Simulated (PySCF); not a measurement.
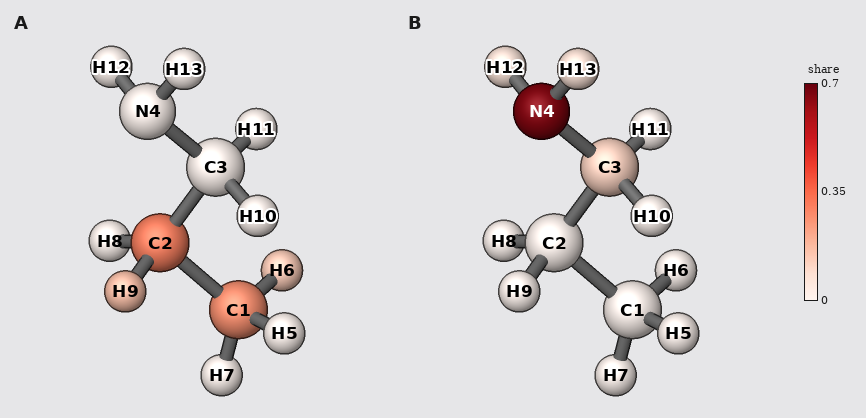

Each panel colours the atoms by their Löwdin share in one orbital (up to four of the largest shares; other atoms are shown as zero). Geometry: a frame of a GFN2-xTB molecular-dynamics simulation, not a minimum. Level of theory: PBE0/def2-SVPD (PySCF 2.14.0).

The panels show the HOMO−2, HOMO, in some order. Which is which?

Answer. A: HOMO−2, −9.18 eV; C2 0.30, C1 0.26, H9 0.16, H6 0.13
B: HOMO, −7.12 eV; N4 0.66, C3 0.11, H13 0.07, H12 0.06

Run time: the TDDFT PBE0/def2-SVPD run behind this (13 atoms in its input) took 31 s of wall time on one thread (processor not recorded).
